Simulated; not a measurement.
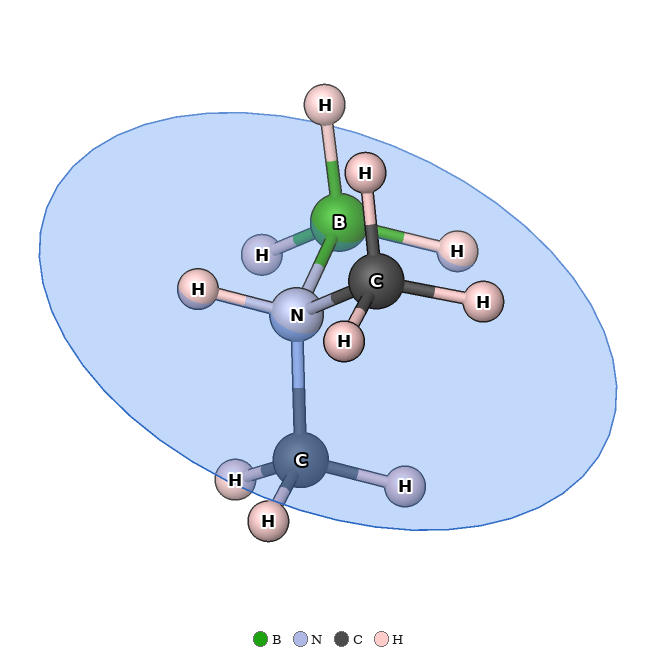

All proper rotation axes (lines) and mirror planes (discs) of the structure are drawn in. Distant atoms are faded towards the background colour. The geometry was computed by an optimisation with PBE-D4/def2-SVP. No frequency run is at hand to confirm it as a minimum.

### Name the symmetry elements and the point group.

It has 1 mirror plane. Point group Cs. The group has 2 operations. The geometry is achiral, and symmetry allows a dipole moment.

Run time: a run of the calculation behind this (14 atoms in its input) needed 8 s (wall time) on 4 threads of Arm Neoverse V1. The host was shared, so the time is rough. The program was a development build.
